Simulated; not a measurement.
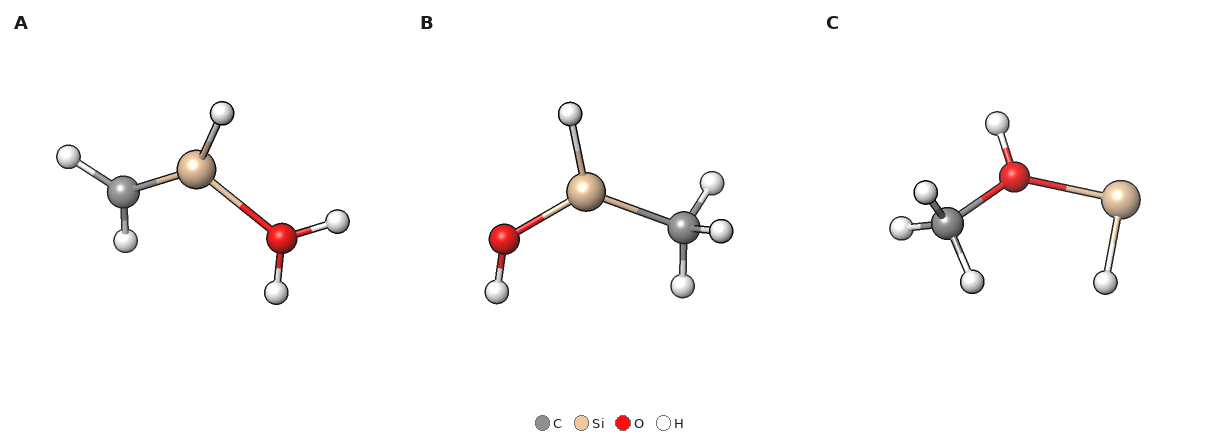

3 stationary structures of one formula. Charge +1, singlet. Geometries: PBE-D4/def2-SVP. Electronic energies: PBE-D4/def2-SVP, without zero-point energy. No frequency run is at hand to confirm each as a minimum. Each is one conformer, not always the lowest.

Rank them by energy, lowest first.

B is lowest; C lies 184.5 kJ/mol above it (Cs), A lies 199.7 kJ/mol above it (C1).

Cost: 3 timed runs behind this (inputs of 8 atoms) took 8 to 46 s of wall time each, on 2 threads of Arm Neoverse V2. The hosts were shared, and the program was a development build.
